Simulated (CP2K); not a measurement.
**C2H6FO2Si (SMILES CO[Si](F)OC), step by step**

Wanted: a structure relaxation (GFN1-xTB), then a geometry optimisation (GFN1-xTB), then a geometry optimisation (GFN1-xTB), then a geometry optimisation (GFN1-xTB), then a structure relaxation (GFN1-xTB) of C2H6FO2Si. 

The results are computed with CP2K 2026.2.

1 further run of the same task is left out (it didn't finish).

### Step 1. The structure to begin with

The species is C2H6FO2Si (12 atoms), meant as a doublet with charge 0. SMILES: `CO[Si](F)OC`. One bond was lengthened or shortened from a relaxed shape. The run starts from this shape.

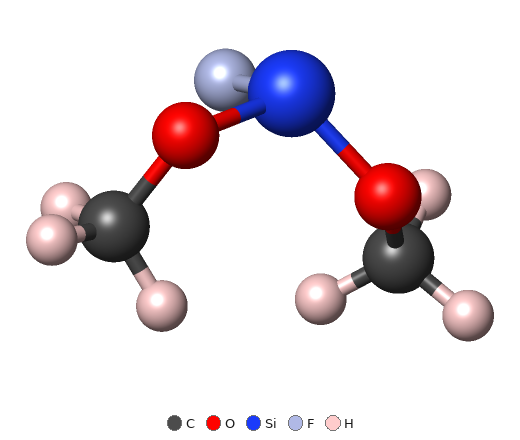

Viewed from a chosen angle; carbon dark grey, oxygen red, silicon blue, fluorine light blue, hydrogen pink.

### Step 2. A geometry optimisation at GFN1-xTB (held atoms (3, 2), held value 1.6471 angstrom, restraint k 0.5 a.u.) (run 1)

The input, gas.inp:

```
&GLOBAL
    PROJECT_NAME gas
    RUN_TYPE GEO_OPT
    PRINT_LEVEL LOW
&END

&FORCE_EVAL
    METHOD QUICKSTEP
    &DFT
        CHARGE 0
        MULTIPLICITY 2
        UKS T
        &QS
            METHOD XTB
            EPS_DEFAULT 1.0E-10
            &XTB
                GFN_TYPE TBLITE
                &TBLITE
                    METHOD GFN1
                &END
                CHECK_ATOMIC_CHARGES F
            &END
        &END
        &POISSON
            PERIODIC NONE
            POISSON_SOLVER ANALYTIC
        &END
        &SCF
            SCF_GUESS ATOMIC
            EPS_SCF 1.0E-07
            MAX_SCF 150
            ADDED_MOS 8
            &DIAGONALIZATION
                ALGORITHM STANDARD
            &END
            &MIXING
                METHOD DIRECT_P_MIXING
                ALPHA 0.4
            &END
        &END
        &PRINT
            &MOMENTS
                PERIODIC F
                REFERENCE COM
                MAX_MOMENT 1
            &END
            &MULLIKEN OFF
            &END
            &HIRSHFELD OFF
            &END
        &END
    &END
    &SUBSYS
        &CELL
            ABC [angstrom] 12.5 11.7 11.1
            PERIODIC NONE
        &END
        &COORD
            C      4.600957     4.665061     5.607562
            O      4.555957     5.962761     4.935462
            Si     5.311344     7.240139     5.650050
            F      5.973544     6.737139     7.075150
            O      6.655644     7.682139     4.727850
            C      7.738144     6.799239     4.630250
            H      5.596156     4.324661     5.730662
            H      4.080457     4.788761     6.556962
            H      4.005256     4.017861     5.012362
            H      8.190044     6.573939     5.632250
            H      8.494744     7.249039     4.024850
            H      7.448944     5.857939     4.163950
        &END
        &COLVAR
            &DISTANCE
                ATOMS 3 2
            &END
        &END
    &END
&END

&MOTION
    &GEO_OPT
        OPTIMIZER BFGS
        MAX_ITER 100
        MAX_FORCE 0.001
        RMS_FORCE 6.7E-04
    &END
    &CONSTRAINT
        &COLLECTIVE
            COLVAR 1
            INTERMOLECULAR T
            TARGET [angstrom] 1.6471
            &RESTRAINT
                K 0.5
            &END
        &END
    &END
    &PRINT
        &TRAJECTORY
            &EACH
                GEO_OPT 1
            &END
        &END
        &FORCES ON
            &EACH
                GEO_OPT 1
            &END
        &END
        &RESTART OFF
        &END
        &RESTART_HISTORY OFF
        &END
    &END
&END
```

On the command line:

```bash
OMP_NUM_THREADS=1 cp2k.psmp -i gas.inp -o gas.out
```

Output:

```text
CP2K| version string:                                       CP2K version 2026.2
[...]
 GLOBAL| Method name                                                        CP2K
[...]
 GLOBAL| Run type                                                        GEO_OPT
[...]
                             - Atoms:                                         12
[...]
                             - Spherical basis functions:                     41
[...]
 Number of electrons:                                                         19
[...]
  *** SCF run converged in    31 steps ***
[...]
 ENERGY| Total FORCE_EVAL ( QS ) energy [hartree]            -23.966221756619049
[...]
 OPT| Step number                                                              0
[...]
 OPT| Total energy [hartree]                                      -23.9662217566
[...]
 OPT| Step number                                                             37
[...]
 OPT| Total energy [hartree]                                      -24.0064545040
[...]
 OPT| Step number                                                             38
[...]
 OPT| Total energy [hartree]                                      -24.0064549628
[...]
 ***                    GEOMETRY OPTIMIZATION COMPLETED                      ***
[...]
  *** SCF run converged in     2 steps ***
[...]
  Fermi energy:                                                -0.32272833454930
[...]
 TB_DIPOLE| Moment [Debye]          0.29633987      -1.18365061      -2.00350008
 TB_DIPOLE| Derivative [a.u.]       0.00000000       0.00000000       0.00000000
 ENERGY| Total FORCE_EVAL ( QS ) energy [hartree]            -24.006454962844110
[...]
```

It took 5.4 s on 1 thread of Intel Xeon Platinum 8259CL at 2.50GHz (Skylake/Cascade Lake), shared host; peak memory 0.19 GiB.

Steps, from the record of the run:

```
step  energy from the first frame kept (eV)
   1                                 0.0000
   3                                -0.1790
   5                                -0.3827
   7                                -0.5594
   9                                -0.6833
  11                                -0.8006
  13                                -0.8317
  15                                -0.8561
  17                                -0.8670
  19                                -0.8698
  21                                -0.8732
  23                                -0.8789
  25                                -0.8863
  27                                -0.8902
  29                                -0.8909
  31                                -0.8917
  33                                -0.8933
  35                                -0.8937
  37                                -0.8937
  39                                -0.8937
```

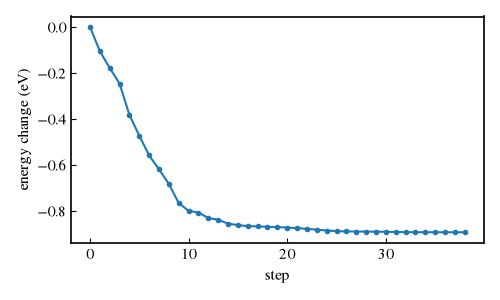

Energy along the run.

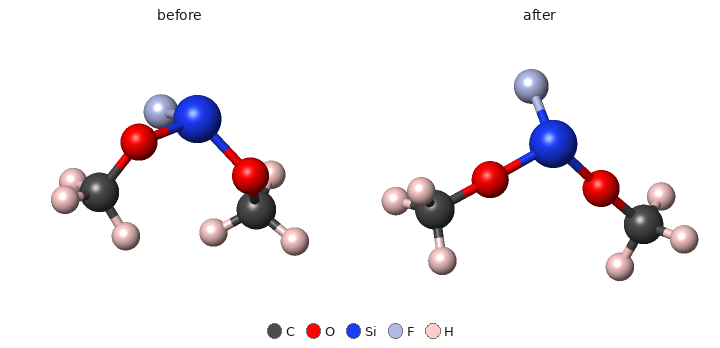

Before and after, at one scale.

After the run. Bond lengths: C1–O2 1.404 Å, O2–Si3 1.639 Å, Si3–F4 1.615 Å, Si3–O5 1.611 Å, O5–C6 1.405 Å, C1–H7 1.097 Å, C1–H8 1.097 Å, C1–H9 1.097 Å, C6–H10 1.096 Å, C6–H11 1.096 Å, C6–H12 1.097 Å. Some angles: C1–O2–Si3 177.7°, O2–Si3–F4 106.9°, O2–Si3–O5 114.3°, F4–Si3–O5 107.4°, Si3–O5–C6 179.0°, O2–C1–H7 110.2°, O2–C1–H8 110.4°, O2–C1–H9 110.4°, O5–C6–H10 110.1°, O5–C6–H11 110.3°.

### Step 3. A geometry optimisation at GFN1-xTB (constraint atoms (3, 2), constraint length 2.0589 angstrom, restraint k 0.5) (run 2)

The input, molecule.inp:

```
&GLOBAL
  PROJECT_NAME molecule
  RUN_TYPE GEO_OPT
  PRINT_LEVEL LOW
&END

&MOTION
  &GEO_OPT
    OPTIMIZER BFGS
    MAX_ITER 100
    MAX_FORCE 0.001
    RMS_FORCE 6.7E-04
  &END
  &CONSTRAINT
    &COLLECTIVE
      COLVAR 1
      INTERMOLECULAR T
      TARGET [angstrom] 2.0589
      &RESTRAINT
        K 0.5
      &END
    &END
  &END
  ! extra output
  &PRINT
    &TRAJECTORY
      &EACH
        GEO_OPT 1
      &END
    &END
    &FORCES ON
      &EACH
        GEO_OPT 1
      &END
    &END
    &RESTART OFF
    &END
    &RESTART_HISTORY OFF
    &END
  &END
&END

&FORCE_EVAL
  METHOD Quickstep
  &DFT
    MULTIPLICITY 2
    SPIN_POLARIZED T
    ! Quickstep
    &QS
      METHOD XTB
      EPS_DEFAULT 1.0E-10
      &XTB
        GFN_TYPE TBLITE
        &TBLITE
          METHOD GFN1
        &END
        CHECK_ATOMIC_CHARGES F
      &END
    &END
    &POISSON
      PERIODIC NONE
      POISSON_SOLVER ANALYTIC
    &END
    &SCF
      SCF_GUESS ATOMIC
      EPS_SCF 1.0E-07
      MAX_SCF 150
      ADDED_MOS 8
      &DIAGONALIZATION
        ALGORITHM STANDARD
      &END
      &MIXING
        METHOD DIRECT_P_MIXING
        ALPHA 0.4
      &END
    &END
    ! extra output
    &PRINT
      &MOMENTS
        PERIODIC F
        REFERENCE COM
        MAX_MOMENT 1
      &END
      &MULLIKEN OFF
      &END
      &HIRSHFELD OFF
      &END
    &END
  &END
  &SUBSYS
    ! vacuum box
    &CELL
      ABC 12.7 12 11.1
      PERIODIC NONE
    &END
    &COORD
      C      4.606527     4.655379     5.428905
      O      4.561527     5.953079     4.756805
      Si     5.505772     7.549821     5.650050
      F      6.167972     7.046821     7.075150
      O      6.850072     7.991821     4.727850
      C      7.932572     7.108921     4.630250
      H      5.601728     4.314979     5.552005
      H      4.086027     4.779079     6.378305
      H      4.010827     4.008179     4.833705
      H      8.384472     6.883621     5.632250
      H      8.689172     7.558721     4.024850
      H      7.643372     6.167621     4.163950
    &END
    &COLVAR
      &DISTANCE
        ATOMS 3 2
      &END
    &END
  &END
&END
```

On the command line:

```bash
OMP_NUM_THREADS=1 cp2k.psmp -i molecule.inp > molecule.out 2>&1
```

Output:

```text
CP2K| version string:                                       CP2K version 2026.2
 CP2K| Input file name                                              molecule.inp

[... 145 lines left out ...]
  Total energy:                                              -169.61993959902932
[... 559 lines left out ...]
  Repulsive potential energy:                                  18.45854478243892
[... 491 lines left out ...]
 TB_DIPOLE| Moment [Debye]        -32.45323654     -25.66174836      12.70020175
[... 549 lines left out ...]
  Step     Update method      Time    Convergence         Total energy    Change
[... 832 lines left out ...]
 *  \___/     SCF run NOT converged. To continue the calculation regardless,   *
 *    |             please set the keyword IGNORE_CONVERGENCE_FAILURE.         *
[... 5 lines left out ...]
 ===== Routine Calling Stack =====

            7 scf_env_do_scf
            6 qs_energies
            5 qs_forces
            4 cp_eval_at
            3 geoopt_bfgs
            2 cp_geo_opt
            1 CP2K
```

Run time: 6.3 s. Hardware: 1 thread of Intel Xeon Platinum 8259CL at 2.50GHz (Skylake/Cascade Lake), shared host; peak memory 0.19 GiB.

The iterations ended before the threshold was met.

### Step 4. A structure relaxation at GFN1-xTB (constraint atoms (3, 2), constraint length 2.4707 angstrom, restraint k 0.5) (run 3)

The input, run.inp:

```
&FORCE_EVAL
   METHOD Quickstep
   &DFT
      MULTIPLICITY 2
      UNRESTRICTED_KOHN_SHAM T
      &QS
         METHOD XTB
         EPS_DEFAULT 1.0E-10
         &XTB
            GFN_TYPE TBLITE
            &TBLITE
               METHOD GFN1
            &END TBLITE
            CHECK_ATOMIC_CHARGES F
         &END XTB
      &END QS
      &POISSON
         PERIODIC NONE
         POISSON_SOLVER ANALYTIC
      &END POISSON
      &SCF
         SCF_GUESS ATOMIC
         EPS_SCF 1.0E-07
         MAX_SCF 150
         ADDED_MOS 8
         &DIAGONALIZATION
            ALGORITHM STANDARD
         &END DIAGONALIZATION
         &MIXING
            METHOD DIRECT_P_MIXING
            ALPHA 0.4
         &END MIXING
      &END SCF
      &PRINT
         &MOMENTS
            PERIODIC F
            REFERENCE COM
            MAX_MOMENT 1
         &END MOMENTS
         &MULLIKEN OFF
         &END MULLIKEN
         &HIRSHFELD OFF
         &END HIRSHFELD
      &END PRINT
   &END DFT
   &SUBSYS
      &CELL
         ABC 12.9 12.3 11.1
         PERIODIC NONE
      &END CELL
      &COORD
         C      4.612098     4.645698     5.250247
         O      4.567098     5.943398     4.578147
         Si     5.700202     7.859503     5.650050
         F      6.362402     7.356502     7.075150
         O      7.044502     8.301502     4.727850
         C      8.127002     7.418602     4.630250
         H      5.607299     4.305298     5.373347
         H      4.091598     4.769398     6.199647
         H      4.016398     3.998498     4.655047
         H      8.578902     7.193302     5.632250
         H      8.883602     7.868402     4.024850
         H      7.837802     6.477302     4.163950
      &END COORD
      &COLVAR
         &DISTANCE
            ATOMS 3 2
         &END DISTANCE
      &END COLVAR
   &END SUBSYS
&END FORCE_EVAL

&MOTION
   &GEO_OPT
      OPTIMIZER BFGS
      MAX_ITER 100
      MAX_FORCE 0.001
      RMS_FORCE 6.7E-04
   &END GEO_OPT
   &CONSTRAINT
      &COLLECTIVE
         COLVAR 1
         INTERMOLECULAR T
         TARGET [angstrom] 2.4707
         &RESTRAINT
            K 0.5
         &END RESTRAINT
      &END COLLECTIVE
   &END CONSTRAINT
   &PRINT
      &TRAJECTORY
         &EACH
            GEO_OPT 1
         &END EACH
      &END TRAJECTORY
      &FORCES ON
         &EACH
            GEO_OPT 1
         &END EACH
      &END FORCES
      &RESTART OFF
      &END RESTART
      &RESTART_HISTORY OFF
      &END RESTART_HISTORY
   &END PRINT
&END MOTION

&GLOBAL
   PROJECT_NAME run
   RUN_TYPE GEO_OPT
   PRINT_LEVEL LOW
&END GLOBAL
```

On the command line:

```bash
OMP_NUM_THREADS=1 cp2k.psmp run.inp > run.out
```

Output:

```text
CP2K| version string:                                       CP2K version 2026.2
 CP2K| Input file name                                                   run.inp

[... 137 lines left out ...]
  Electronic entropic energy:                                  -0.00000509352589
[... 379 lines left out ...]
 TB_DIPOLE| Moment [Debye]         15.16013084     -11.99004039      -1.40998527
[... 414 lines left out ...]
 TB_DIPOLE| Moment [a.u.]         -16.87498312     -15.19574274       7.20574749
[... 461 lines left out ...]
 TB_DIPOLE| Ref. Point [Bohr]      12.27715047      13.05410055       9.86330046
[... 604 lines left out ...]
 *  \___/     SCF run NOT converged. To continue the calculation regardless,   *
 *    |             please set the keyword IGNORE_CONVERGENCE_FAILURE.         *
[... 5 lines left out ...]
 ===== Routine Calling Stack =====

            7 scf_env_do_scf
            6 qs_energies
            5 qs_forces
            4 cp_eval_at
            3 geoopt_bfgs
            2 cp_geo_opt
            1 CP2K
```

It took 4.8 s on 1 thread of Intel Xeon Platinum 8259CL at 2.50GHz (Skylake/Cascade Lake), shared host; peak memory 0.19 GiB.

No converged result was reached.

### Step 5. A structure relaxation at GFN1-xTB (constraint atoms (3, 2), constraint length 2.8825 angstrom, restraint k 0.5) (run 4)

The input, mol.inp:

```
&FORCE_EVAL
   METHOD Quickstep
   &DFT
      CHARGE 0
      MULTIPLICITY 2
      UKS T
      &QS
         METHOD XTB
         EPS_DEFAULT 1.0E-10
         &XTB
            GFN_TYPE TBLITE
            &TBLITE
               METHOD GFN1
            &END TBLITE
            CHECK_ATOMIC_CHARGES F
         &END XTB
      &END QS
      &POISSON
         PERIODIC NONE
         POISSON_SOLVER ANALYTIC
      &END POISSON
      &SCF
         SCF_GUESS ATOMIC
         EPS_SCF 1.0E-07
         MAX_SCF 150
         ADDED_MOS 8
         &DIAGONALIZATION
            ALGORITHM STANDARD
         &END DIAGONALIZATION
         &MIXING
            METHOD DIRECT_P_MIXING
            ALPHA 0.4
         &END MIXING
      &END SCF
      &PRINT
         &MOMENTS
            PERIODIC F
            REFERENCE COM
            MAX_MOMENT 1
         &END MOMENTS
         &MULLIKEN OFF
         &END MULLIKEN
         &HIRSHFELD OFF
         &END HIRSHFELD
      &END PRINT
   &END DFT
   &SUBSYS
      &CELL
         ABC [angstrom] 13.1 12.6 11.1
         PERIODIC NONE
      &END CELL
      &COORD
         C      4.617670     4.636016     5.071589
         O      4.572670     5.933716     4.399489
         Si     5.894630     8.169184     5.650050
         F      6.556830     7.666184     7.075150
         O      7.238930     8.611184     4.727850
         C      8.321430     7.728284     4.630250
         H      5.612869     4.295616     5.194689
         H      4.097169     4.759716     6.020989
         H      4.021970     3.988816     4.476389
         H      8.773330     7.502984     5.632250
         H      9.078030     8.178085     4.024850
         H      8.032231     6.786984     4.163950
      &END COORD
      &COLVAR
         &DISTANCE
            ATOMS 3 2
         &END DISTANCE
      &END COLVAR
   &END SUBSYS
&END FORCE_EVAL

&MOTION
   &GEO_OPT
      OPTIMIZER BFGS
      MAX_ITER 100
      MAX_FORCE 0.001
      RMS_FORCE 6.7E-04
   &END GEO_OPT
   &CONSTRAINT
      &COLLECTIVE
         COLVAR 1
         INTERMOLECULAR T
         TARGET [angstrom] 2.8825
         &RESTRAINT
            K 0.5
         &END RESTRAINT
      &END COLLECTIVE
   &END CONSTRAINT
   &PRINT
      &TRAJECTORY
         &EACH
            GEO_OPT 1
         &END EACH
      &END TRAJECTORY
      &FORCES ON
         &EACH
            GEO_OPT 1
         &END EACH
      &END FORCES
      &RESTART OFF
      &END RESTART
      &RESTART_HISTORY OFF
      &END RESTART_HISTORY
   &END PRINT
&END MOTION

&GLOBAL
   PROJECT mol
   RUN_TYPE GEO_OPT
   PRINT_LEVEL LOW
&END GLOBAL
```

On the command line:

```bash
OMP_NUM_THREADS=1 cp2k.psmp mol.inp > mol.out
```

Output:

```text
CP2K| version string:                                       CP2K version 2026.2
 CP2K| Input file name                                                   mol.inp

[... 141 lines left out ...]
  Fermi energy:                                                -1.28417510299001
[... 429 lines left out ...]
 OPT| Convergence limit for maximum gradient                        0.0010000000
[... 474 lines left out ...]
  *** SCF run converged in    24 steps ***
[... 442 lines left out ...]
  Non-self consistent dispersion energy:                       -0.00345668946407
[... 578 lines left out ...]
 *  \___/     SCF run NOT converged. To continue the calculation regardless,   *
 *    |             please set the keyword IGNORE_CONVERGENCE_FAILURE.         *
[... 5 lines left out ...]
 ===== Routine Calling Stack =====

            7 scf_env_do_scf
            6 qs_energies
            5 qs_forces
            4 cp_eval_at
            3 geoopt_bfgs
            2 cp_geo_opt
            1 CP2K
```

Run time: 5.7 s. Hardware: 1 thread of Intel Xeon Platinum 8259CL at 2.50GHz (Skylake/Cascade Lake), shared host; peak memory 0.19 GiB.

The run stopped without converging.

### Step 6. A structure relaxation at GFN1-xTB (held atoms (3, 2), held value 4.1178 angstrom, restraint k 0.5 a.u.) (run 6)

The input, mol.inp:

```
&GLOBAL
  PROJECT_NAME mol
  RUN_TYPE GEO_OPT
  PRINT_LEVEL LOW
&END GLOBAL

# ionic moves
&MOTION
  &GEO_OPT
    OPTIMIZER BFGS
    MAX_ITER 100
    MAX_FORCE 0.001
    RMS_FORCE 6.7E-04
  &END GEO_OPT
  &CONSTRAINT
    &COLLECTIVE
      COLVAR 1
      INTERMOLECULAR T
      TARGET [angstrom] 4.1178
      &RESTRAINT
        K 0.5
      &END RESTRAINT
    &END COLLECTIVE
  &END CONSTRAINT
  &PRINT
    &TRAJECTORY
      &EACH
        GEO_OPT 1
      &END EACH
    &END TRAJECTORY
    &FORCES ON
      &EACH
        GEO_OPT 1
      &END EACH
    &END FORCES
    &RESTART OFF
    &END RESTART
    &RESTART_HISTORY OFF
    &END RESTART_HISTORY
  &END PRINT
&END MOTION

&FORCE_EVAL
  METHOD QS
  &DFT
    MULTIPLICITY 2
    UKS T
    # Quickstep
    &QS
      METHOD XTB
      EPS_DEFAULT 1.0E-10
      &XTB
        GFN_TYPE TBLITE
        &TBLITE
          METHOD GFN1
        &END TBLITE
        CHECK_ATOMIC_CHARGES F
      &END XTB
    &END QS
    &POISSON
      PERIODIC NONE
      POISSON_SOLVER ANALYTIC
    &END POISSON
    &SCF
      SCF_GUESS ATOMIC
      EPS_SCF 1.0E-07
      MAX_SCF 150
      ADDED_MOS 8
      &DIAGONALIZATION
        ALGORITHM STANDARD
      &END DIAGONALIZATION
      &MIXING
        METHOD DIRECT_P_MIXING
        ALPHA 0.4
      &END MIXING
    &END SCF
    &PRINT
      &MOMENTS
        PERIODIC F
        REFERENCE COM
        MAX_MOMENT 1
      &END MOMENTS
      &MULLIKEN OFF
      &END MULLIKEN
      &HIRSHFELD OFF
      &END HIRSHFELD
    &END PRINT
  &END DFT
  &SUBSYS
    # vacuum box
    &CELL
      ABC 13.6 13.6 11.2
      PERIODIC NONE
    &END CELL
    &COORD
      C      4.584405     4.657008     4.666304
      O      4.539405     5.954708     3.994204
      Si     6.427895     9.148192     5.780695
      F      7.090095     8.645192     7.205796
      O      7.772195     9.590192     4.858496
      C      8.854695     8.707292     4.760895
      H      5.579605     4.316608     4.789404
      H      4.063905     4.780708     5.615704
      H      3.988705     4.009808     4.071104
      H      9.306595     8.481992     5.762896
      H      9.611295     9.157092     4.155496
      H      8.565495     7.765992     4.294596
    &END COORD
    &COLVAR
      &DISTANCE
        ATOMS 3 2
      &END DISTANCE
    &END COLVAR
  &END SUBSYS
&END FORCE_EVAL
```

On the command line:

```bash
OMP_NUM_THREADS=1 cp2k.psmp -i mol.inp -o mol.out
```

Output:

```text
CP2K| version string:                                       CP2K version 2026.2
 CP2K| Input file name                                                   mol.inp

[... 206 lines left out ...]
  Core Hamiltonian energy:                                    -13.39374163706546
[... 222 lines left out ...]
  Electrostatic energy:                                      -227.48056562302762
[... 146 lines left out ...]
 OPT| Convergence limit for RMS gradient                            0.0006700000
[... 292 lines left out ...]
 OPT| Convergence limit for maximum step size                       0.0030000000
[... 341 lines left out ...]
 *  \___/     SCF run NOT converged. To continue the calculation regardless,   *
 *    |             please set the keyword IGNORE_CONVERGENCE_FAILURE.         *
[... 5 lines left out ...]
 ===== Routine Calling Stack =====

            7 scf_env_do_scf
            6 qs_energies
            5 qs_forces
            4 cp_eval_at
            3 geoopt_bfgs
            2 cp_geo_opt
            1 CP2K
```

Run time: 4.5 s. Hardware: 1 thread of Intel Xeon Platinum 8259CL at 2.50GHz (Skylake/Cascade Lake), shared host; peak memory 0.19 GiB.

The run stopped without converging.

### Step 7. What came out

```
                                                  quantity                      value
                  run 1, GFN1-xTB: total energy at the end               -24.00645 Eh
run 1, GFN1-xTB: dipole moment (from atomic charges alone)                     2.35 D
                                           run 2, GFN1-xTB  no result (not converged)
                                           run 3, GFN1-xTB  no result (not converged)
                                           run 4, GFN1-xTB  no result (not converged)
                                           run 6, GFN1-xTB  no result (not converged)
```

The dipole (run 1, GFN1-xTB) comes from point charges on the atoms alone, without atomic dipoles, so it is partial. 4 of the 5 runs did not end normally.
